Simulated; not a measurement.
# Pt: structure types compared, part 3 of 4

Which of 2 starting structures gives the lowest energy for Pt? Each is relaxed alike.

DFT r2SCAN, scalar-relativistic, plane waves, PAW. Earlier steps stand in the parts before.

**7. Rough relaxation on the coarse mesh (candidate B)**

input.yaml

```yaml
crystal:
  lattice:
    - [2.5488412403, 0.0, 0.0]
    - [0.0, 2.5488412403, 0.0]
    - [0.0, 0.0, 2.5488412403]
  atoms:
    - { symbol: Pt, position: [0.0, 0.0, 0.0] }
basis:
  ecutwfc: 500
kpoints:
  mp_grid: { grid: [6, 6, 6] }
hamiltonian:
  xc: r2scan
scf:
  occupations: { method: gaussian, width: 0.1 }
  lower_state_search: "off"
output:
  forces: true
  stress: true
  eigenvalues: true
relax:
  adjacent_minimum: "off"
  f_tol: 0.04
  max_steps: 70
  cell: { stress_tol: 0.4 }
```

Log:

```text
Warning: RAYON_NUM_THREADS=1 ignored (pool sized by the plan → 1); use --threads N
Engine: dft, x86_64-unknown-linux-gnu
Pseudopotentials: kind: paw
Pseudopotential: Pt, paw, valence charge 18, recommended cutoff 500 eV (meta_gga), Pt.paw
Functional definition: r2SCAN
  parameter k0 = 0.174
  parameter k1 = 0.065
  parameter a1 = 4.9479
  exchange = r2scan_x(k0 = k0, k1 = k1, a1 = a1)
  correlation = r2scan_c
Crystal: 1 atoms, lattice volume = 16.559 Å³
Basis set: ecut = 500 eV, 437 PW (Γ), exchange–correlation on 80×80×80 points (64 copies of the dense FFT grid, shifted against one another)
Bands: 13, of which v1, the nominal top of the filled ones, is band 9 counted from 1 (8 counted from 0)
Symmetry: 48 space group operations
Space group: Pm-3m (ITA 221), of the structure as read, at distance tolerance 2.5e-5 Å
k-points: 20 of 216
Non-local potential: Pt, projectors of the file, l = 0: 3, l = 1: 2, l = 2: 2, l = 3: 1
PAW form: soft (Blöchl's): semilocal exchange-correlation on the pseudo side does not see the compensation charge
PAW frozen core: Pt, regenerated for the run's functional (the file was generated under x = pbe(κ = 0.804, μ = 0.2195149727645171), c = pbe(β = 0.06672455060314922))
PAW one-centre angular grid: Pt, 590 points (default); XC on 160 Gauss nodes
Initial density: superposition of atomic densities (neutral atoms: chi_scale 0, normalization atom), corrected by the library's trained network
Initial wavefunctions: pseudopotential atomic-orbital guess
Functional: x = r2scan, c = r2scan; τ floored in thin density (d = 2e-4 eV/Å³)
SCF iter   1: F=-12536.145760 eV  HF=-12536.142995 eV  |F-HF|=2.76e-3  |Δ(HF+E_count)|=         —  Δρ=1.57e-2  dr2=1.46e-2  dr2_τ=1.37e-2  ethr=1.77e-3  ⟨swp⟩=4.8  Hψ=1481  notcnv=0
preconditioner: auto → none  [metal: Δε(μ)=0.034 eV  Ē_g=14.461 eV  σ=0.100 eV  W_gap=0.19  n_scr=6 (ndim 8)  ℏωp=28.9 eV  f_vac=0.000  D(μ)=2.61/eV (n_scr^D=32)  sad-step TF]
SCF iter   2: F=-12536.150521 eV  HF=-12536.151124 eV  |F-HF|=6.04e-4  |Δ(HF+E_count)|=   8.13e-3  Δρ=8.32e-3  dr2=3.53e-3  dr2_τ=4.17e-4  ethr=8.11e-5  ⟨swp⟩=2.1  Hψ=557  notcnv=0  defer=3
SCF iter   3: F=-12536.151042 eV  HF=-12536.151111 eV  |F-HF|=6.95e-5  |Δ(HF+E_count)|=   1.29e-5  Δρ=1.20e-3  dr2=1.34e-4  dr2_τ=1.57e-5  ethr=1.96e-5  ⟨swp⟩=1.0  Hψ=333  notcnv=0  defer=3
SCF iter   4: F=-12536.151089 eV  HF=-12536.151093 eV  |F-HF|=3.53e-6  |Δ(HF+E_count)|=   1.84e-5  Δρ=2.16e-4  dr2=8.04e-6  dr2_τ=1.29e-6  ethr=7.43e-7  ⟨swp⟩=2.1  Hψ=438  notcnv=0  defer=3
SCF iter   5: F=-12536.151098 eV  HF=-12536.151098 eV  |F-HF|=1.95e-7  |Δ(HF+E_count)|=   4.96e-6  Δρ=4.07e-5  dr2=1.70e-7  dr2_τ=8.14e-9  ethr=4.46e-8  ⟨swp⟩=2.4  Hψ=376  notcnv=0  defer=3
SCF iter   6: F=-12536.151098 eV  HF=-12536.151098 eV  |F-HF|=5.16e-9  |Δ(HF+E_count)|=   2.42e-7  Δρ=7.54e-6  dr2=9.71e-9  dr2_τ=7.13e-10  ethr=5.56e-10  ⟨swp⟩=5.8  Hψ=1119  notcnv=0
SCF 1 converged in 6 iterations: F = -12536.151098 eV  dr2 = 9.71e-9
relax step   1: F+E_penalty+E_count = -12536.15109802 eV  Δ(F+E_penalty+E_count) = +0.000e0 eV  max|allowed force component| = 0.000e0 eV/Å  Δτ_max = 0.0000 Å  P = +16.461 GPa  Ω = 16.559 Å³  (6 SCF iters, dr2 threshold 1.00e-7 eV, accepted)
Crystal: 1 atoms, lattice volume = 18.950 Å³
Basis set: ecut = 500 eV, 461 PW (Γ), exchange–correlation on 80×80×80 points (64 copies of the dense FFT grid, shifted against one another)
Initial density: handed on by an earlier stage of this run
Initial wavefunctions: those handed on with the density
iter 1 solved again at ethr=5.23e-4 eV; its pass at ethr=3.10e-3 eV (dr2=9.41e-2 eV) is discarded
SCF iter   1: F=-12536.074875 eV  HF=-12535.595024 eV  |F-HF|=4.80e-1  |Δ(HF+E_count)|=         —  Δρ=2.29e-2  dr2=9.60e-2  dr2_τ=6.65e-1  ethr=5.23e-4  ⟨swp⟩=1.0  Hψ=1953  notcnv=0
preconditioner: auto → none  [metal: Δε(μ)=0.029 eV  Ē_g=13.141 eV  σ=0.100 eV  W_gap=0.16  n_scr=6 (ndim 8)  ℏωp=27.0 eV  f_vac=0.000  D(μ)=4.06/eV (n_scr^D=80)]
SCF iter   2: F=-12536.107813 eV  HF=-12536.186548 eV  |F-HF|=7.87e-2  |Δ(HF+E_count)|=   5.92e-1  Δρ=2.25e-2  dr2=9.62e-2  dr2_τ=1.78e-2  ethr=5.23e-4  ⟨swp⟩=2.1  Hψ=580  notcnv=0
SCF iter   3: F=-12536.160601 eV  HF=-12536.163276 eV  |F-HF|=2.68e-3  |Δ(HF+E_count)|=   2.33e-2  Δρ=6.20e-3  dr2=4.39e-3  dr2_τ=6.65e-4  ethr=5.23e-4  ⟨swp⟩=2.1  Hψ=546  notcnv=0  defer=2
SCF iter   4: F=-12536.160797 eV  HF=-12536.163917 eV  |F-HF|=3.12e-3  |Δ(HF+E_count)|=   6.41e-4  Δρ=4.89e-3  dr2=4.04e-3  dr2_τ=4.07e-4  ethr=2.44e-5  ⟨swp⟩=2.0  Hψ=543  notcnv=0  defer=2
SCF iter   5: F=-12536.162036 eV  HF=-12536.163170 eV  |F-HF|=1.13e-3  |Δ(HF+E_count)|=   7.47e-4  Δρ=3.00e-3  dr2=1.53e-3  dr2_τ=6.53e-5  ethr=2.24e-5  ⟨swp⟩=1.0  Hψ=346  notcnv=0  defer=2
SCF iter   6: F=-12536.162601 eV  HF=-12536.162847 eV  |F-HF|=2.46e-4  |Δ(HF+E_count)|=   3.24e-4  Δρ=1.39e-3  dr2=3.30e-4  dr2_τ=1.74e-5  ethr=8.49e-6  ⟨swp⟩=1.2  Hψ=352  notcnv=0  defer=2
SCF iter   7: F=-12536.162739 eV  HF=-12536.162767 eV  |F-HF|=2.84e-5  |Δ(HF+E_count)|=   7.95e-5  Δρ=4.71e-4  dr2=3.79e-5  dr2_τ=2.23e-6  ethr=1.83e-6  ⟨swp⟩=2.1  Hψ=426  notcnv=0  defer=2
SCF iter   8: F=-12536.162755 eV  HF=-12536.162757 eV  |F-HF|=1.70e-6  |Δ(HF+E_count)|=   1.05e-5  Δρ=1.17e-4  dr2=2.29e-6  dr2_τ=1.59e-7  ethr=2.10e-7  ⟨swp⟩=2.3  Hψ=356  notcnv=0  defer=2
SCF iter   9: F=-12536.162756 eV  HF=-12536.162756 eV  |F-HF|=2.69e-8  |Δ(HF+E_count)|=   5.76e-7  Δρ=1.58e-5  dr2=3.85e-8  dr2_τ=2.72e-9  ethr=5.56e-10  ⟨swp⟩=3.5  Hψ=1096  notcnv=0
SCF 2 converged in 9 iterations: F = -12536.162756 eV  dr2 = 3.85e-8
relax step   2: F+E_penalty+E_count = -12536.16275616 eV  Δ(F+E_penalty+E_count) = -1.166e-2 eV  max|allowed force component| = 0.000e0 eV/Å  Δτ_max = 0.0000 Å  P = -10.625 GPa  Ω = 18.950 Å³  energy of the carried Pulay correction = -9.520e-4 eV  (9 SCF iters, dr2 threshold 1.00e-7 eV, accepted)
Crystal: 1 atoms, lattice volume = 17.934 Å³
iter 1 solved again at ethr=1.20e-4 eV; its pass at ethr=3.10e-3 eV (dr2=2.15e-2 eV) is discarded
SCF iter   1: F=-12536.188405 eV  HF=-12536.114017 eV  |F-HF|=7.44e-2  |Δ(HF+E_count)|=         —  Δρ=1.10e-2  dr2=2.15e-2  dr2_τ=9.64e-2  ethr=1.20e-4  ⟨swp⟩=1.0  Hψ=1954  notcnv=0
preconditioner: auto → none  [metal: Δε(μ)=0.036 eV  Ē_g=13.613 eV  σ=0.100 eV  W_gap=0.20  n_scr=6 (ndim 8)  ℏωp=27.7 eV  f_vac=0.000  D(μ)=2.61/eV (n_scr^D=32)]
SCF iter   2: F=-12536.194275 eV  HF=-12536.209683 eV  |F-HF|=1.54e-2  |Δ(HF+E_count)|=   9.57e-2  Δρ=1.00e-2  dr2=1.92e-2  dr2_τ=3.18e-3  ethr=1.19e-4  ⟨swp⟩=2.0  Hψ=547  notcnv=0
SCF iter   3: F=-12536.204136 eV  HF=-12536.204782 eV  |F-HF|=6.46e-4  |Δ(HF+E_count)|=   4.90e-3  Δρ=2.41e-3  dr2=8.83e-4  dr2_τ=9.33e-5  ethr=1.07e-4  ⟨swp⟩=1.6  Hψ=450  notcnv=0
SCF iter   4: F=-12536.204471 eV  HF=-12536.204690 eV  |F-HF|=2.19e-4  |Δ(HF+E_count)|=   9.24e-5  Δρ=1.32e-3  dr2=3.29e-4  dr2_τ=1.56e-5  ethr=4.90e-6  ⟨swp⟩=2.3  Hψ=459  notcnv=0
SCF iter   5: F=-12536.204578 eV  HF=-12536.204640 eV  |F-HF|=6.19e-5  |Δ(HF+E_count)|=   4.94e-5  Δρ=7.08e-4  dr2=9.30e-5  dr2_τ=2.73e-6  ethr=1.83e-6  ⟨swp⟩=1.0  Hψ=340  notcnv=0
SCF iter   6: F=-12536.204614 eV  HF=-12536.204623 eV  |F-HF|=8.10e-6  |Δ(HF+E_count)|=   1.77e-5  Δρ=2.52e-4  dr2=1.19e-5  dr2_τ=4.15e-7  ethr=5.17e-7  ⟨swp⟩=1.1  Hψ=267  notcnv=0
SCF iter   7: F=-12536.204619 eV  HF=-12536.204621 eV  |F-HF|=1.65e-6  |Δ(HF+E_count)|=   1.94e-6  Δρ=1.13e-4  dr2=2.37e-6  dr2_τ=1.05e-7  ethr=6.58e-8  ⟨swp⟩=1.0  Hψ=260  notcnv=0
SCF iter   8: F=-12536.204620 eV  HF=-12536.204620 eV  |F-HF|=1.18e-7  |Δ(HF+E_count)|=   4.51e-7  Δρ=3.12e-5  dr2=1.73e-7  dr2_τ=7.56e-9  ethr=1.32e-8  ⟨swp⟩=1.8  Hψ=328  notcnv=0
SCF iter   9: F=-12536.204620 eV  HF=-12536.204620 eV  |F-HF|=8.86e-10  |Δ(HF+E_count)|=   3.64e-8  Δρ=2.84e-6  dr2=1.26e-9  dr2_τ=7.05e-11  ethr=5.56e-10  ⟨swp⟩=4.0  Hψ=792  notcnv=0
SCF 3 converged in 9 iterations: F = -12536.204620 eV  dr2 = 1.26e-9
relax step   3: F+E_penalty+E_count = -12536.20462011 eV  Δ(F+E_penalty+E_count) = -4.186e-2 eV  max|allowed force component| = 0.000e0 eV/Å  Δτ_max = 0.0000 Å  P = -2.103 GPa  Ω = 17.934 Å³  energy of the carried Pulay correction = -5.636e-4 eV  (9 SCF iters, dr2 threshold 1.00e-7 eV, accepted)
Crystal: 1 atoms, lattice volume = 17.742 Å³
iter 1 solved again at ethr=5.90e-6 eV; its pass at ethr=3.10e-3 eV (dr2=1.06e-3 eV) is discarded
SCF iter   1: F=-12536.205202 eV  HF=-12536.202392 eV  |F-HF|=2.81e-3  |Δ(HF+E_count)|=         —  Δρ=2.50e-3  dr2=1.12e-3  dr2_τ=3.71e-3  ethr=5.90e-6  ⟨swp⟩=2.4  Hψ=1864  notcnv=0
preconditioner: auto → none  [metal: Δε(μ)=0.033 eV  Ē_g=13.692 eV  σ=0.100 eV  W_gap=0.18  n_scr=6 (ndim 8)  ℏωp=27.9 eV  f_vac=0.000  D(μ)=2.86/eV (n_scr^D=56)]
SCF iter   2: F=-12536.205487 eV  HF=-12536.206334 eV  |F-HF|=8.47e-4  |Δ(HF+E_count)|=   3.94e-3  Δρ=2.38e-3  dr2=1.05e-3  dr2_τ=1.73e-4  ethr=5.90e-6  ⟨swp⟩=2.1  Hψ=470  notcnv=0
SCF iter   3: F=-12536.206036 eV  HF=-12536.206075 eV  |F-HF|=3.82e-5  |Δ(HF+E_count)|=   2.59e-4  Δρ=5.82e-4  dr2=5.05e-5  dr2_τ=5.43e-6  ethr=5.86e-6  ⟨swp⟩=2.0  Hψ=424  notcnv=0
SCF iter   4: F=-12536.206051 eV  HF=-12536.206066 eV  |F-HF|=1.49e-5  |Δ(HF+E_count)|=   8.84e-6  Δρ=3.38e-4  dr2=2.14e-5  dr2_τ=1.14e-6  ethr=2.81e-7  ⟨swp⟩=2.5  Hψ=407  notcnv=0
SCF iter   5: F=-12536.206058 eV  HF=-12536.206063 eV  |F-HF|=4.43e-6  |Δ(HF+E_count)|=   3.25e-6  Δρ=1.88e-4  dr2=6.52e-6  dr2_τ=1.92e-7  ethr=1.19e-7  ⟨swp⟩=1.0  Hψ=260  notcnv=0
SCF iter   6: F=-12536.206061 eV  HF=-12536.206061 eV  |F-HF|=6.67e-7  |Δ(HF+E_count)|=   1.19e-6  Δρ=7.18e-5  dr2=9.55e-7  dr2_τ=3.44e-8  ethr=3.62e-8  ⟨swp⟩=1.1  Hψ=263  notcnv=0
SCF iter   7: F=-12536.206061 eV  HF=-12536.206061 eV  |F-HF|=9.45e-8  |Δ(HF+E_count)|=   1.83e-7  Δρ=2.70e-5  dr2=1.34e-7  dr2_τ=5.91e-9  ethr=5.31e-9  ⟨swp⟩=1.1  Hψ=263  notcnv=0
SCF iter   8: F=-12536.206061 eV  HF=-12536.206061 eV  |F-HF|=8.23e-9  |Δ(HF+E_count)|=   2.66e-8  Δρ=8.05e-6  dr2=1.18e-8  dr2_τ=5.49e-10  ethr=5.56e-10  ⟨swp⟩=4.0  Hψ=776  notcnv=0
SCF 4 converged in 8 iterations: F = -12536.206061 eV  dr2 = 1.18e-8
relax step   4: F+E_penalty+E_count = -12536.20606122 eV  Δ(F+E_penalty+E_count) = -1.441e-3 eV  max|allowed force component| = 0.000e0 eV/Å  Δτ_max = 0.0000 Å  P = -0.144 GPa  Ω = 17.742 Å³  energy of the carried Pulay correction = -4.876e-4 eV  (8 SCF iters, dr2 threshold 1.00e-7 eV, accepted)
Initial wavefunctions: pseudopotential atomic-orbital guess (no wavefunctions were taken with the density)
iter 1 solved again at ethr=9.71e-9 eV; its pass at ethr=3.10e-3 eV (dr2=1.75e-6 eV) is discarded
SCF iter   1: F=-12536.206609 eV  HF=-12536.206373 eV  |F-HF|=2.36e-4  |Δ(HF+E_count)|=         —  Δρ=5.12e-4  dr2=1.91e-6  dr2_τ=9.80e-6  ethr=9.71e-9  ⟨swp⟩=3.2  Hψ=2295  notcnv=0
preconditioner: auto → none  [metal: Δε(μ)=0.036 eV  Ē_g=13.684 eV  σ=0.100 eV  W_gap=0.20  n_scr=6 (ndim 8)  ℏωp=27.9 eV  f_vac=0.000  D(μ)=2.90/eV (n_scr^D=56)]
SCF iter   2: F=-12536.206610 eV  HF=-12536.206543 eV  |F-HF|=6.65e-5  |Δ(HF+E_count)|=   1.71e-4  Δρ=2.58e-4  dr2=6.62e-7  dr2_τ=5.34e-6  ethr=9.71e-9  ⟨swp⟩=2.4  Hψ=404  notcnv=0
SCF iter   3: F=-12536.206610 eV  HF=-12536.206597 eV  |F-HF|=1.23e-5  |Δ(HF+E_count)|=   5.44e-5  Δρ=1.11e-4  dr2=1.62e-7  dr2_τ=1.02e-6  ethr=3.68e-9  ⟨swp⟩=2.0  Hψ=353  notcnv=0
SCF iter   4: F=-12536.206610 eV  HF=-12536.206610 eV  |F-HF|=8.05e-8  |Δ(HF+E_count)|=   1.24e-5  Δρ=9.81e-6  dr2=2.12e-9  dr2_τ=5.96e-9  ethr=9.00e-10  ⟨swp⟩=2.2  Hψ=385  notcnv=0
SCF iter   5: F=-12536.206610 eV  HF=-12536.206610 eV  |F-HF|=1.26e-10  |Δ(HF+E_count)|=   8.23e-8  Δρ=1.10e-6  dr2=1.30e-10  dr2_τ=5.21e-11  ethr=3.56e-12  ⟨swp⟩=4.3  Hψ=892  notcnv=0
SCF 5 converged in 5 iterations: F = -12536.206610 eV  dr2 = 1.30e-10
relax step   5: F+E_penalty+E_count = -12536.20660994 eV  Δ(F+E_penalty+E_count) = -5.487e-4 eV  max|allowed force component| = 0.000e0 eV/Å  Δτ_max = 0.0000 Å  P = -0.130 GPa  Ω = 17.742 Å³  stress off target by 1.30e-1 GPa  SCF on the basis re-selected at this cell (its energy is not comparable with the rows above)  (5 SCF iters)
basis re-selected at this cell: Δ(F+E_penalty+E_count) = -5.487e-4 eV, ΔP = +0.015 GPa vs the last step (what re-selecting the basis moved, of the pressure what is left beyond the Pulay correction that the steps carried, after the strain that the cell walked since its last selection, with what the two solves' SCF thresholds leave and, on support functions, any second-order correction that the steps lacked; it is no measure of the basis error at this ecutwfc). This SCF's stress stands 1.30e-1 GPa from its target on what of the cell is left free (relax.cell.stress_tol is 4.00e-1 GPa) and its largest allowed force component is 0.00e0 eV/Å (relax.f_tol is 4.00e-2 eV/Å): within both
SCF converged after 5 iterations
Free energy (F): -12536.206610 eV
Harris-Foulkes:  -12536.206610 eV  (|F-HF|=1.26e-10)
Internal energy: -12536.192115 eV  (E = F + TS)
E sigma→0 (E₀):  -12536.199362 eV
Entropy (-TS):   -0.014495 eV (-14.495 meV/atom)
Fermi energy:    18.290879 eV
--- Per-component energies (eV) ---
  E_band       = -221.037847
  E_kinetic    = 637.926836
  E_local      = -1769.874074  (includes V_loc(G=0)·N_el)
  E_nonlocal   = 202.353614
  E_hartree    = 661.260107
  E_xc         = -249.682692
  E_vxc        = -336.907312  (∫ρ·V_xc dr)
  E_paw        = -9480.258989  (= ΣΔE_a)
  E_vpaw       = -298.647164  (= ΣTr[D̂ρ^β])
  E_aug_tail   = 0.000128  (compensation charges beyond the density's cutoff)
  E_vtau       = 21.590322  (kinetic-family band-sum trace: ∫τ·v_τ [+ j·A + Jᵃ·Aᵃ] dr)
  E_ewald      = -2537.685550
  E_core_change = -0.231494  (= ΣΔE_core)
  E_smearing   = -0.014495  (= −TS)
  E_closure    = 0.000000  (closes the sum)
  Σ components = -12536.206610   (vs F -12536.206610, Δ=0.00e0)
--- Forces (eV/Å), atoms counted from 1 ---
  atom   1  Pt    -0.00000000    -0.00000000    -0.00000000
  max |Σ_I F_I| component: 2.67e-32 eV/Å
--- Stress (GPa, compression-positive) ---
       -0.129520      -0.000000      -0.000000
       -0.000000      -0.129520      -0.000000
       -0.000000      -0.000000      -0.129520
  P = ⅓ Tr σ = -0.1295 GPa (-1.295 kbar)
--- Band table (eV; the first three rows and the last of 20) ---
  k-point 0: bands = ["-81.6393", "-35.0100", "-35.0100", "-35.0100", "9.8474", "12.5497", "12.5497", "18.7822", "18.7822", "18.7822", "34.5237", "34.5237", "34.5237"]
  k-point 1: bands = ["-81.6317", "-35.1417", "-34.9993", "-34.9993", "10.5911", "12.6924", "13.3392", "18.1226", "18.1226", "18.8367", "30.7488", "35.8743", "35.8743"]
  k-point 2: bands = ["-81.6167", "-35.3997", "-34.9778", "-34.9778", "11.8789", "12.9923", "15.8847", "17.0015", "17.0015", "18.9474", "26.0046", "37.0403", "38.7365"]
  k-point 19: bands = ["-81.5500", "-35.4163", "-35.4163", "-35.4163", "13.4101", "13.4101", "13.4101", "20.7455", "20.7455", "29.1317", "29.1317", "29.1317", "29.1937"]
--- Relaxed structure (4 steps of the walk, 4 accepted, 1 SCFs on fresh bases) ---
  F+E_penalty+E_count = -12536.20660994 eV   max|allowed force component| = 0.000e0 eV/Å   (the final SCF, on the basis selected at the relaxed cell)
  cell:  # Å, volume = 17.7420 Å³
    - [2.608157897027551, -1.9259299443872356e-34, 1.2839532962581571e-33]
    - [-1.9259299443872356e-34, 2.608157897027551, 0.0]
    - [0.0, 0.0, 2.608157897027551]
  atoms:
    - { symbol: Pt, position: [0.0, 0.0, 0.0] }
```

Run time: 7.7 s. Hardware: 1 thread of an x86-64 CPU, shared host; peak memory 0.38 GiB.

The steps of the relaxation:

| step | energy from step 1 (eV/cell) | largest force component (eV/Å) | pressure (GPa) | volume (Å³) |
| --- | --- | --- | --- | --- |
| 1 | 0.0000 | 0.0000 | 16.46 | 16.56 |
| 2 | -0.0117 | 0.0000 | -10.63 | 18.95 |
| 3 | -0.0535 | 0.0000 | -2.10 | 17.93 |
| 4 | -0.0550 | 0.0000 | -0.14 | 17.74 |
| 5 | -0.0555 | 0.0000 | -0.13 | 17.74 |

Step 1 is the start. Step 5 repeats the geometry before it on a plane-wave basis chosen anew for that cell, so its energy need not be comparable with the rows above.

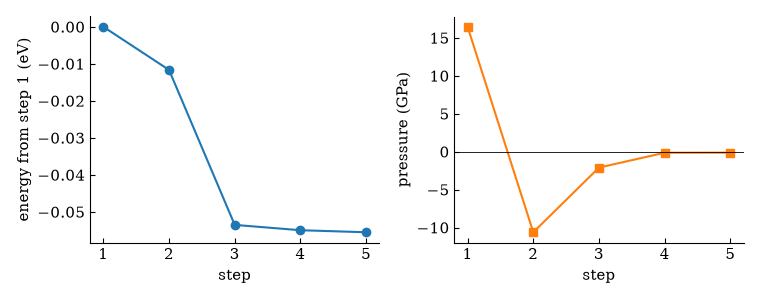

Energy and pressure along the relaxation.

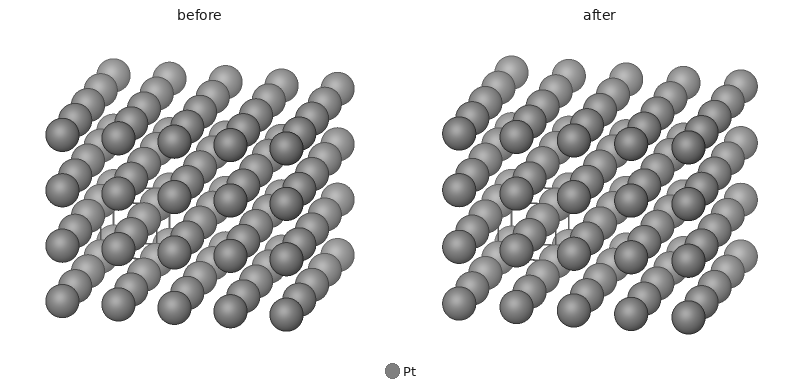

The structure before (left) and after (right) the relaxation, drawn at the same scale.

|  | before | after | change |
| --- | --- | --- | --- |
| a (Å) | 2.549 | 2.608 | +2.3 % |
| b (Å) | 2.549 | 2.608 | +2.3 % |
| c (Å) | 2.549 | 2.608 | +2.3 % |
| volume (Å³/atom) | 16.56 | 17.74 | +7.1 % |
| shortest distance (Å) | 2.549 | 2.608 | +2.3 % |
| space group (0.01 Å) | Pm-3m | Pm-3m | same |

Forces and stress were held to the start's 48 operations: a distortion of lower symmetry was not tested.

(Continued in part 4 of 4.)
